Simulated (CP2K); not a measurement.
# The B K edge of boric acid in the gas phase

Boric acid (BH₃O₃) as a free molecule: its B 1s excitations, computed by linear-response time-dependent DFT in CP2K (PBE with 45 % exact exchange, aug-cc-pVDZ basis) at a relaxed geometry; the core level is corrected by the GW2X method. Each line is drawn as a Gaussian of 0.4 eV full width. The dashed line marks the ionisation threshold.

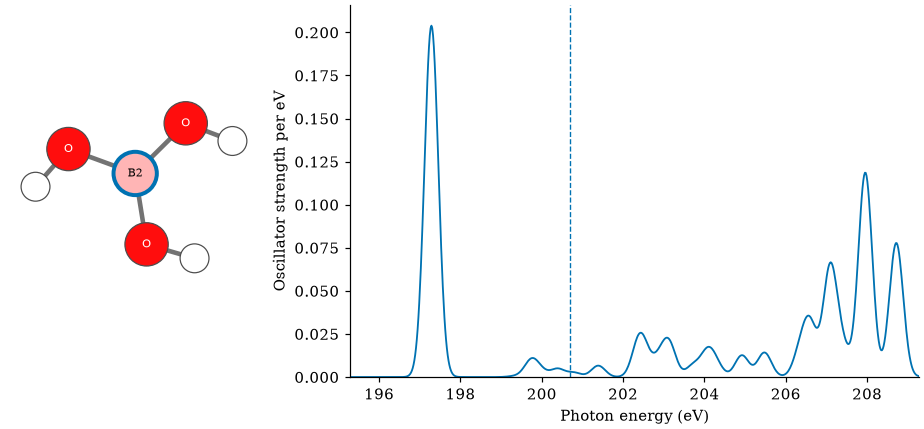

The first maximum lies at 197.3 eV, 3.4 eV below the threshold at 200.7 eV. Measured lines are widened by vibrations, which aren't included, and lines and thresholds may lie up to about 3 eV away. Above the threshold the continuum is cut into single lines by the finite basis, so their positions mean little.

Run time: 9.7 s on 2 threads of Arm Neoverse V2, shared host (CP2K, core-level spectrum, PBEh(45%), all-electron, BH3O3, 7 atoms, basis aug-cc-pVDZ).
